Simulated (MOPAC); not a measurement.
# MNDOD run of C2H9BSi (SMILES CB(C)[SiH3])

What is the vertical ionisation energy of C2H9BSi at MNDOD? 

The results are computed with MOPAC 23.2.5.

5 further runs of the same task are left out: 5 set aside as unsound or not needed.

## 1. The molecule

C2H9BSi: 13 atoms, total charge 0, spin state singlet. SMILES: `CB(C)[SiH3]`. Geometry: optimised at MNDOD.

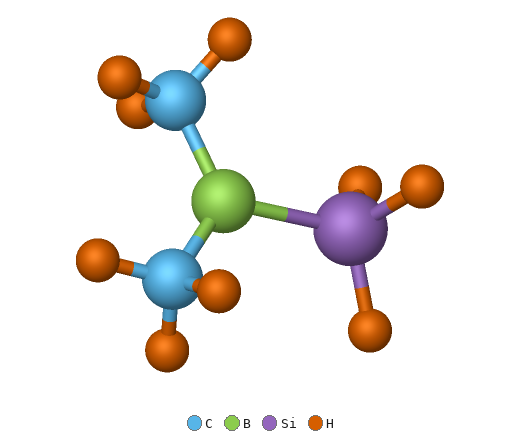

Viewed from a chosen angle; carbon blue, boron green, silicon purple, hydrogen orange.

## 2. Vibrational wavenumbers at MNDOD

c2h9bsi.mop reads:

```
mndod thermo(200,600,200) force aux(precision=9) threads=1
C2H9BSi, MNDOD

C     -0.093464 +1     1.470584 +1    -0.670912 +1
B      0.084401 +1     0.118802 +1     0.056668 +1
C      1.131571 +1    -0.060620 +1     1.179424 +1
Si    -1.016006 +1    -1.380550 +1    -0.470437 +1
H     -0.358010 +1     1.357859 +1    -1.746249 +1
H     -0.950237 +1     1.981834 +1    -0.162709 +1
H      0.780391 +1     2.152736 +1    -0.619150 +1
H      0.655109 +1    -0.472603 +1     2.099451 +1
H      1.888945 +1    -0.803828 +1     0.827828 +1
H      1.680810 +1     0.856168 +1     1.477007 +1
H     -0.415833 +1    -1.970415 +1    -1.611511 +1
H     -1.121647 +1    -2.369601 +1     0.538732 +1
H     -2.329679 +1    -0.970551 +1    -0.807679 +1
```

Started as:

```
$ mopac c2h9bsi.mop
```

c2h9bsi.out:

```text
MOPAC v23.2.5
MNDOD CALCULATION RESULTS
[...]
           Empirical Formula: C2 H9 B Si  =    13 atoms
      MOLECULAR POINT GROUP   :   C1
[...]
 DIPOLE           X         Y         Z       TOTAL
 POINT-CHG.    -0.236     0.549     0.165     0.620
 HYBRID        -0.358     0.639     0.023     0.732
 SUM           -0.594     1.187     0.188     1.341
          GRADIENT NORM =   0.04010
[...]
          ZERO POINT ENERGY      67.769 KCAL/MOL
[...]
 FREQUENCY            52.56         Si 4 -- H 11         +24.4% (854.4%)      0.1%
[...]
 FREQUENCY            77.26         C  3 -- H  9         +34.6% (809.6%)      0.3%
[...]
 FREQUENCY          3237.80         C  3 -- H  8         +50.2% ( 72.6%)     96.6%
[...]
 FREQUENCY          3242.92         C  1 -- H  5         +56.5% ( 77.2%)     97.7%
[...]
 FREQUENCY          3312.11         C  3 -- H 10         +34.3% ( 57.0%)     99.2%
[...]
 FREQUENCY          3312.49         C  1 -- H  7         +31.8% ( 54.9%)     98.8%
[...]
   TEMP. (K)   PARTITION FUNCTION   H.O.F.    ENTHALPY  HEAT CAPACITY ENTROPY
                                   KCAL/MOL   CAL/MOLE    CAL/K/MOL  CAL/K/MOL
 298.00  VIB.     0.1004D+03                  2793.1137    17.9452    18.5318
         ROT.     0.1008D+06                   888.3052     2.9809    25.8767
         INT.     0.1012D+08                  3681.4189    20.9261    44.4085
         TRA.     0.5906D+27                  1480.5087     4.9681    38.7361
         TOT.                      -16.961    5161.9276    25.8943    83.1446
 200.00  VIB.     0.2062D+02                  1319.7345    12.2154    12.6123
         ROT.     0.5544D+05                   596.1780     2.9809    24.6880
[...]
           FORCE CONSTANT IN CARTESIAN COORDINATES (Millidynes/A)
    ATOM   CHEMICAL       X               Y               Z
   NUMBER   SYMBOL  FORCE CONSTANT  FORCE CONSTANT  FORCE CONSTANT
      1       C        8.297551        8.653832        7.719429
      2       B        7.564317        6.989943        2.457319
      3       C        8.116657        8.770438        7.798227
      4      Si        5.410429        5.198120        5.102712
      5       H        1.509913        3.681351        2.084289
      6       H        0.982511        0.710444        5.267124
      7       H        1.656782        4.465744        1.273577
      8       H        2.925848        0.692237        3.553226
      9       H        1.976576        0.659760        4.405972
     10       H        2.298582        4.410757        0.722086
[...]
 * JOB ENDED NORMALLY *
[...]
```

Run time: 0.55 s. Hardware: 1 thread of AMD EPYC 7R43 (Zen 3), shared host.

## 3. The doublet cation: the energy at MNDOD

calc.mop reads:

```
MNDOD CHARGE=1 DISP 1SCF DOUBLET UHF AUX(PRECISION=9) THREADS=1
C2H9BSi energy

C -0.093464 1 1.470584 1 -0.670912 1
B 0.084401 1 0.118802 1 0.056668 1
C 1.131571 1 -0.060620 1 1.179424 1
Si -1.016006 1 -1.380550 1 -0.470437 1
H -0.358010 1 1.357859 1 -1.746249 1
H -0.950237 1 1.981834 1 -0.162709 1
H 0.780391 1 2.152736 1 -0.619150 1
H 0.655109 1 -0.472603 1 2.099451 1
H 1.888945 1 -0.803828 1 0.827828 1
H 1.680810 1 0.856168 1 1.477007 1
H -0.415833 1 -1.970415 1 -1.611511 1
H -1.121647 1 -2.369601 1 0.538732 1
H -2.329679 1 -0.970551 1 -0.807679 1
```

Started as:

```
$ mopac calc.mop
```

calc.out (excerpt; [...] marks lines left out):

```text
MOPAC v23.2.5
MNDOD CALCULATION RESULTS
[...]
           Empirical Formula: C2 H9 B Si  =    13 atoms
      MOLECULAR POINT GROUP   :   C1
[...]
     SCF FIELD WAS ACHIEVED
[...]
                              SUM =        232.48754 KCAL/MOL = FINAL HEAT OF FORMATION
          TOTAL ENERGY            =       -529.94310 EV
          ELECTRONIC ENERGY       =      -1943.15363 EV
          CORE-CORE REPULSION     =       1413.21053 EV
          COSMO AREA              =        133.36 SQUARE ANGSTROMS
          COSMO VOLUME            =        125.91 CUBIC ANGSTROMS
          IONIZATION POTENTIAL    =         17.254009 EV
          ALPHA SOMO LUMO (EV)    =        -17.254 -6.416
          BETA  SOMO LUMO (EV)    =        -17.772-10.492
          NO. OF ALPHA ELECTRONS  =         12
          NO. OF BETA  ELECTRONS  =         11
          MOLECULAR WEIGHT        =         71.9886         POINT GROUP:  C1
[...]
                             CARTESIAN COORDINATES
   1    C       -0.093464000     1.470584000    -0.670912000
[...]
              NET ATOMIC CHARGES AND DIPOLE CONTRIBUTIONS
  ATOM NO.   TYPE          CHARGE      No. of ELECS.   s-Pop       p-Pop       d-Pop
    1          C          -0.041561        4.0416     1.21981     2.82175
    2          B          -0.048106        3.0481     1.34550     1.70260
    3          C          -0.046833        4.0468     1.21969     2.82714
    4         Si           1.182599        2.8174     1.03717     1.61596     0.16428
    5          H           0.080637        0.9194     0.91936
    6          H           0.098175        0.9018     0.90182
    7          H           0.123233        0.8768     0.87677
    8          H           0.086040        0.9140     0.91396
    9          H           0.091055        0.9089     0.90894
   10          H           0.123237        0.8768     0.87676
   11          H          -0.207263        1.2073     1.20726
   12          H          -0.222607        1.2226     1.22261
[...]
 DIPOLE           X         Y         Z       TOTAL
 POINT-CHG.     1.022     1.447     0.478     1.835
 HYBRID         0.374     0.558     0.242     0.714
 SUM            1.396     2.005     0.719     2.547
[...]
                    (S**2)  =    0.753577
[...]
 * JOB ENDED NORMALLY *
[...]
```

It took 0.06 s on 1 thread of AMD EPYC 7R43 (Zen 3), shared host.

## 4. Results

Level: MNDOD.

| quantity | value |
| --- | --- |
| run 2, MNDOD: heat of formation | -17.0 kcal/mol |
| run 2, MNDOD: lowest harmonic wavenumber | 53 cm⁻¹ |
| run 2, MNDOD: highest harmonic wavenumber | 3312 cm⁻¹ |
| run 2, MNDOD: zero-point energy | 283.5 kJ/mol |
| doublet cation: total energy | -19.47505 Eh |
| doublet cation: HOMO energy (over α and β) | -17.25 eV |
| doublet cation: heat of formation | 232.5 kcal/mol |
| doublet cation: ⟨S²⟩ | 0.754 |
| vertical ionisation energy (to the doublet cation) | 10.817 eV |

**Reading.** Removing an electron at fixed nuclei costs 10.82 eV (249 kcal/mol). All 33 modes (run 2, MNDOD) are real, so the shape is a minimum at this level.
